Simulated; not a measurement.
Run report: GdPd, single-point calculation (part 1 of 2)

System: GdPd (Cmcm, 4 atoms in the cell).
Method: DFT PBEsol, scalar-relativistic, plane waves, PAW, spin-polarised.

The structure was built on a prototype by a generator; it need not be a known phase. Figures and captions count atoms from 1; the log counts them from 0 in places.

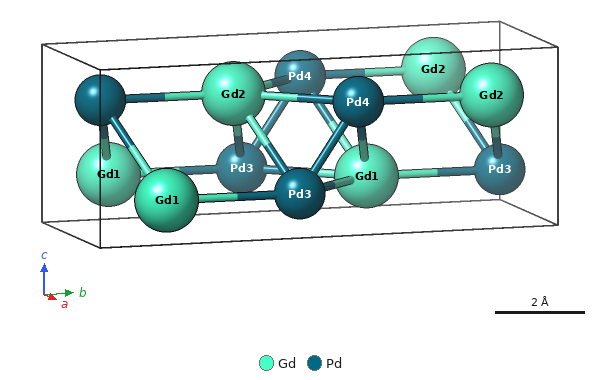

The input geometry (ball-and-stick view of the cell 2 times as large as that of the calculation, set on its symmetry axes, seen slightly off an axis; atoms are numbered from 1 in the order of the input). An atom can appear more than once, as a periodic image.

## Input
```yaml
crystal:
  lattice:
    - [2.05604047, -5.43316046, 0.0]
    - [2.05604047, 5.43316046, 0.0]
    - [0.0, 0.0, 4.05188124]
  atoms:
    - { symbol: Gd, position: [0.85475, 0.14525, 0.25], spin: 7.0 }
    - { symbol: Gd, position: [0.14525, 0.85475, 0.75], spin: 7.0 }
    - { symbol: Pd, position: [0.564, 0.436, 0.25] }
    - { symbol: Pd, position: [0.436, 0.564, 0.75] }
basis:
  ecutwfc: 420
kpoints:
  mp_grid: { grid: [6, 6, 4] }
hamiltonian:
  xc: pbesol
scf:
  occupations: { method: gaussian, width: 0.1 }
  lower_state_search: "off"
output:
  forces: true
  stress: true
  eigenvalues: true
  populations: true
  hubbard: { sites: [{ species: Gd, l: f }] }
magnetization:
  spin_polarized: true
```

Launched with:
```bash
dft run input.yaml --threads 8 --pin off --max-ram 14336MiB --backend cpu --events-out ev --progress --plain --runs-dir out
```

## Output
```
Gd: projections on atomic orbitals take those of the free atom [Kr 4d10] 4f7 5s2 5p6 5d1 6s2, of charge +0.00 (hamiltonian.pseudopotentials.projection_atoms); the dataset's partial waves leave at most 2.5e-4 of an orbital's norm unspanned inside its sphere
Engine: dft, aarch64-unknown-linux-gnu
Pseudopotentials: kind: paw
Pseudopotential: Gd, paw, valence charge 18, recommended cutoff 420 eV (normal), Gd.paw
Pseudopotential: Pd, paw, valence charge 18, recommended cutoff 420 eV (normal), Pd.paw
Functional definition: PBEsol
  exchange = pbesol_x
  correlation = pbesol_c
Crystal: 4 atoms, lattice volume = 90.525 Å³
Basis set: ecut = 420 eV, 1785 PW (Γ), exchange–correlation on 80×80×60 points (8 copies of the dense FFT grid, shifted against one another)
Bands: 52, of which v1, the nominal top of the filled ones, is band 36 counted from 1 (35 counted from 0)
Symmetry: 8 space group operations
Space group: Cmcm (ITA 63), of the structure as read, at distance tolerance 4.5e-5 Å
Magnetic group: BNS 63.457 (UNI 555), of the structure as read, at distance tolerance 4.5e-5 Å
k-points: 39 of 144
Non-local potential: Gd, projectors of the file, l = 0: 3, l = 1: 2, l = 2: 2, l = 3: 3
Non-local potential: Pd, projectors of the file, l = 0: 2, l = 1: 2, l = 2: 2, l = 3: 1
PAW form: soft (Blöchl's): semilocal exchange-correlation on the pseudo side does not see the compensation charge
PAW frozen core: Gd, regenerated for the run's functional, and the local potential with it (the file was generated under x = pbe(κ = 0.804, μ = 0.2195149727645171), c = pbe(β = 0.06672455060314922))
PAW frozen core: Pd, regenerated for the run's functional, and the local potential with it (the file was generated under x = pbe(κ = 0.804, μ = 0.2195149727645171), c = pbe(β = 0.06672455060314922))
PAW one-centre angular grid: Gd, 590 points (default); XC on 64 Gauss nodes
PAW one-centre angular grid: Pd, 590 points (default); XC on 64 Gauss nodes
Initial density: superposition of atomic densities (chi_scale 0.1, normalization cell, long waves kept (reshape's long-wave potential 0.01 eV rms))
Starting moments: Σ|m| = 14 μB on 2 of 4 sites
Initial wavefunctions: pseudopotential atomic-orbital guess
Functional: x = pbesol(κ = 0.804, μ = 0.12345679012345678), c = pbesol(β = 0.046)
SCF iter   1: F=—  HF=-32358.392615 eV  |F-HF|=—  |Δ(HF+E_count)|=         —  Δρ=7.62e-1 (↑3.85e-1 ↓7.62e-1)  dr2=1.86e3  dr2_m=4.95e1  M=3.744 μB ∫|m|=3.744 μB  β_m=0.02  ethr=3.10e-3  ⟨swp⟩=5.7  Hψ=12874  notcnv=0
Mixer restart at iter 1: flushing history
preconditioner: auto → Kerker (q_TF=auto, 2.626 Å⁻¹)  [metal: Δε(μ)=0.023 eV  Ē_g=10.936 eV  σ=0.100 eV  W_gap=0.13  n_scr=26 (ndim 8)  ℏωp=28.1 eV  f_vac=0.000  D(μ)=4.90/eV (n_scr^D=42)]
spin=Collinear: Kerker preconditioning applied to the charge; magnetization (m = ρ↑ − ρ↓) channel mixes plain (no charge-response kernel on spin).
SCF iter   2: F=—  HF=-32322.649824 eV  |F-HF|=—  |Δ(HF+E_count)|=    3.57e1  Δρ=7.02e-1 (↑3.63e-1 ↓7.02e-1)  dr2=1.62e3  dr2_m=4.19e1  M=3.514 μB ∫|m|=3.521 μB  β_m=0.03  ethr=3.10e-3  ⟨swp⟩=3.1  Hψ=8505  notcnv=0  defer=463
Mixer restart at iter 2: flushing history
SCF iter   3: F=—  HF=-32296.036780 eV  |F-HF|=—  |Δ(HF+E_count)|=    2.66e1  Δρ=3.04e-1 (↑3.04e-1 ↓3.03e-1)  dr2=6.53e2  dr2_m=4.08e0  M=9.128 μB ∫|m|=9.308 μB  β_m=0.06  ethr=3.10e-3  ⟨swp⟩=3.2  Hψ=8045  notcnv=0  defer=451
Mixer restart at iter 3: flushing history
SCF iter   4: F=—  HF=-32282.063053 eV  |F-HF|=—  |Δ(HF+E_count)|=    1.40e1  Δρ=2.88e-1 (↑2.13e-1 ↓2.88e-1)  dr2=1.27e2  dr2_m=3.75e1  M=15.286 μB ∫|m|=15.679 μB  β_m=0.16  ethr=3.10e-3  ⟨swp⟩=4.4  Hψ=8723  notcnv=0  defer=315
Mixer restart at iter 4: flushing history
SCF iter   5: F=—  HF=-32277.597651 eV  |F-HF|=—  |Δ(HF+E_count)|=    4.47e0  Δρ=2.50e-1 (↑1.80e-1 ↓2.50e-1)  dr2=9.14e1  dr2_m=2.82e1  M=15.289 μB ∫|m|=15.576 μB  β_m=0.25  ethr=3.10e-3  ⟨swp⟩=3.0  Hψ=6972  notcnv=0  defer=271
Mixer restart at iter 5: flushing history
SCF iter   6: F=—  HF=-32272.419640 eV  |F-HF|=—  |Δ(HF+E_count)|=    5.18e0  Δρ=1.98e-1 (↑1.36e-1 ↓1.98e-1)  dr2=5.32e1  dr2_m=1.74e1  M=15.150 μB ∫|m|=15.429 μB  β_m=0.41  ethr=3.10e-3  ⟨swp⟩=2.8  Hψ=6737  notcnv=0  defer=271
Mixer restart at iter 6: flushing history
SCF iter   7: F=—  HF=-32267.438069 eV  |F-HF|=—  |Δ(HF+E_count)|=    4.98e0  Δρ=1.27e-1 (↑8.24e-2 ↓1.27e-1)  dr2=2.18e1  dr2_m=6.90e0  M=14.769 μB ∫|m|=15.058 μB  β_m=0.77  ethr=3.10e-3  ⟨swp⟩=2.8  Hψ=8315  notcnv=0  defer=292
Mixer restart at iter 7: flushing history
SCF iter   8: F=—  HF=-32264.716323 eV  |F-HF|=—  |Δ(HF+E_count)|=    2.72e0  Δρ=3.68e-2 (↑2.60e-2 ↓3.68e-2)  dr2=4.88e0  dr2_m=3.65e-1  M=14.118 μB ∫|m|=14.356 μB  β_m=0.30  ethr=3.10e-3  ⟨swp⟩=3.0  Hψ=7847  notcnv=0  defer=298
Mixer restart at iter 8: flushing history
spin-set hold released at iteration 8 (site moments contracting): the magnetisation degrees of freedom join the quasi-Newton model from the next iteration; the mixer history was flushed
SCF iter   9: F=—  HF=-32268.231039 eV  |F-HF|=—  |Δ(HF+E_count)|=    3.51e0  Δρ=4.24e-2 (↑1.98e-2 ↓4.24e-2)  dr2=1.42e0  dr2_m=5.44e-1  M=14.606 μB ∫|m|=14.729 μB  β_m=0.65  ethr=3.10e-3  ⟨swp⟩=2.9  Hψ=7302  notcnv=0  defer=245
SCF iter  10: F=—  HF=-32277.350480 eV  |F-HF|=—  |Δ(HF+E_count)|=    9.12e0  Δρ=3.61e-1 (↑9.00e-2 ↓3.61e-1)  dr2=1.83e2  dr2_m=2.43e1  M=9.208 μB ∫|m|=9.331 μB  β_m=0.40  ethr=1.97e-3  ⟨swp⟩=3.9  Hψ=10113  notcnv=0  defer=245  recentre
SCF iter  11: F=—  HF=-32272.254340 eV  |F-HF|=—  |Δ(HF+E_count)|=    5.10e0  Δρ=3.05e-2 (↑9.16e-3 ↓3.05e-2)  dr2=1.32e0  dr2_m=1.32e-1  M=14.871 μB ∫|m|=14.912 μB  β_m=0.36  ethr=1.97e-3  ⟨swp⟩=3.9  Hψ=10338  notcnv=0  defer=289
SCF iter  12: F=—  HF=-32272.147305 eV  |F-HF|=—  |Δ(HF+E_count)|=   1.07e-1  Δρ=2.64e-2 (↑5.96e-3 ↓2.64e-2)  dr2=8.78e-1  dr2_m=1.19e-1  M=14.865 μB ∫|m|=14.906 μB  β_m=0.68  ethr=1.84e-3  ⟨swp⟩=1.9  Hψ=5489  notcnv=0  defer=268
SCF iter  13: F=—  HF=-32271.997090 eV  |F-HF|=—  |Δ(HF+E_count)|=   1.50e-1  Δρ=1.23e-2 (↑3.12e-3 ↓1.23e-2)  dr2=2.61e-1  dr2_m=2.21e-2  M=14.833 μB ∫|m|=14.869 μB  β_m=0.65  ethr=1.22e-3  ⟨swp⟩=2.0  Hψ=5602  notcnv=0  defer=276
SCF iter  14: F=—  HF=-32271.975031 eV  |F-HF|=—  |Δ(HF+E_count)|=   2.21e-2  Δρ=1.17e-2 (↑2.04e-3 ↓1.17e-2)  dr2=1.68e-1  dr2_m=2.71e-2  M=14.806 μB ∫|m|=14.843 μB  β_m=0.49  ethr=3.63e-4  ⟨swp⟩=1.5  Hψ=4347  notcnv=0  defer=276
SCF iter  15: F=—  HF=-32271.945442 eV  |F-HF|=—  |Δ(HF+E_count)|=   2.96e-2  Δρ=5.72e-3 (↑1.18e-3 ↓5.72e-3)  dr2=3.94e-2  dr2_m=7.52e-3  M=14.733 μB ∫|m|=14.770 μB  β_m=0.56  ethr=2.34e-4  ⟨swp⟩=1.6  Hψ=4559  notcnv=0  defer=276
SCF iter  16: F=—  HF=-32271.941845 eV  |F-HF|=—  |Δ(HF+E_count)|=   3.60e-3  Δρ=3.54e-3 (↑7.19e-4 ↓3.54e-3)  dr2=1.51e-2  dr2_m=2.83e-3  M=14.703 μB ∫|m|=14.741 μB  β_m=0.54  ethr=5.47e-5  ⟨swp⟩=1.0  Hψ=4190  notcnv=0  defer=276
SCF iter  17: F=—  HF=-32271.939949 eV  |F-HF|=—  |Δ(HF+E_count)|=   1.90e-3  Δρ=8.49e-4 (↑1.94e-4 ↓8.49e-4)  dr2=1.08e-3  dr2_m=1.21e-4  M=14.664 μB ∫|m|=14.702 μB  β_m=0.63  ethr=2.10e-5  ⟨swp⟩=1.7  Hψ=4981  notcnv=0  defer=276
SCF iter  18: F=—  HF=-32271.939838 eV  |F-HF|=—  |Δ(HF+E_count)|=   1.11e-4  Δρ=1.72e-4 (↑8.86e-5 ↓1.72e-4)  dr2=2.18e-5  dr2_m=1.18e-5  M=14.647 μB ∫|m|=14.684 μB  β_m=0.82  ethr=1.49e-6  ⟨swp⟩=2.3  Hψ=5367  notcnv=0  defer=276
SCF iter  19: F=—  HF=-32271.939843 eV  |F-HF|=—  |Δ(HF+E_count)|=   4.31e-6  Δρ=1.81e-4 (↑5.22e-5 ↓1.81e-4)  dr2=4.02e-5  dr2_m=7.43e-6  M=14.649 μB ∫|m|=14.686 μB  β_m=0.82  ethr=3.02e-8  ⟨swp⟩=2.0  Hψ=6164  notcnv=0  defer=276
SCF iter  20: F=—  HF=-32271.939837 eV  |F-HF|=—  |Δ(HF+E_count)|=   5.26e-6  Δρ=4.42e-5 (↑9.15e-6 ↓4.42e-5)  dr2=1.88e-6  dr2_m=4.49e-7  M=14.647 μB ∫|m|=14.684 μB  β_m=0.88  ethr=3.02e-8  ⟨swp⟩=2.4  Hψ=5637  notcnv=0  defer=276
SCF iter  21: F=—  HF=-32271.939837 eV  |F-HF|=—  |Δ(HF+E_count)|=   1.74e-7  Δρ=2.63e-5 (↑5.93e-6 ↓2.63e-5)  dr2=7.73e-7  dr2_m=1.19e-7  M=14.646 μB ∫|m|=14.683 μB  β_m=0.69  ethr=2.61e-9  ⟨swp⟩=2.0  Hψ=5977  notcnv=0  defer=276
iter 22 met the thresholds in force, and the SCF goes on: an eigenvalue changes by 1.18 meV, over its tolerance of 0.50 meV (output.eigenvalues, Limitations)
SCF iter  22: F=-32271.939837 eV  HF=-32271.939837 eV  |F-HF|=7.27e-8  |Δ(HF+E_count)|=   1.73e-7  Δρ=6.35e-6 (↑1.62e-6 ↓6.35e-6)  dr2=6.16e-8  dr2_m=5.52e-9  M=14.646 μB ∫|m|=14.683 μB  β_m=0.73  ethr=1.39e-10  ⟨swp⟩=11.9  Hψ=18933  notcnv=0
SCF iter  23: F=-32271.939837 eV  HF=-32271.939837 eV  |F-HF|=3.37e-9  |Δ(HF+E_count)|=   1.19e-8  Δρ=1.28e-6 (↑1.01e-6 ↓1.28e-6)  dr2=4.99e-9  dr2_m=1.56e-10  M=14.646 μB ∫|m|=14.683 μB  ethr=8.55e-11  ⟨swp⟩=2.2  Hψ=11028  notcnv=0
SCF 1 converged in 23 iterations: F = -32271.939837 eV  dr2 = 4.99e-9
  greatest PAW one-centre occupation: 0.999 electrons in one spin orbital (limit 2), on the Gd atom at site 1 (counted from 0), in its partial waves of l = 0
```

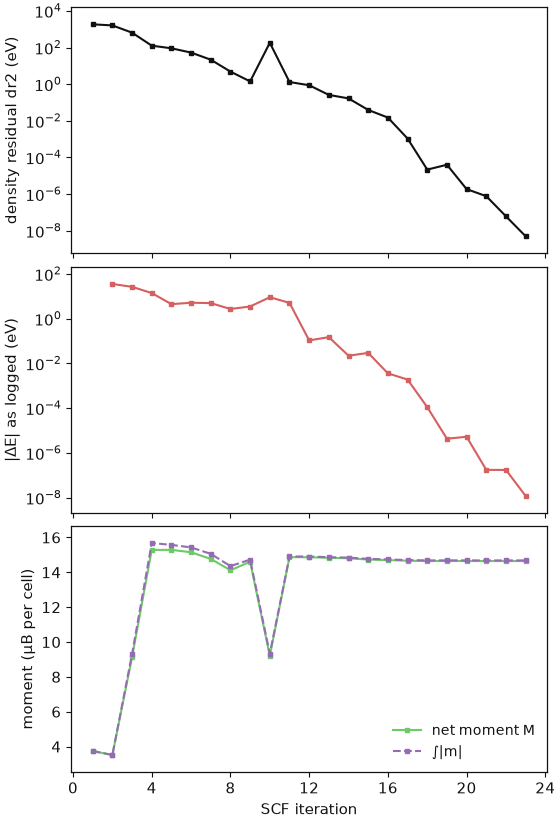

Convergence of the self-consistent field: density residual dr2, size of the energy change and magnetic moment against the SCF iteration. The residual comes down, with one marked jump up, by a factor of about 150, at step 10. The net moment goes from 3.7 to 14.6 μB per cell.

The PBEsol single point behind this (4 atoms in its input) took 7.8 s of wall time on 8 threads of Arm Neoverse V2, with a peak memory of 0.71 GiB. The host was shared, so the time is rough. The program was a development build.
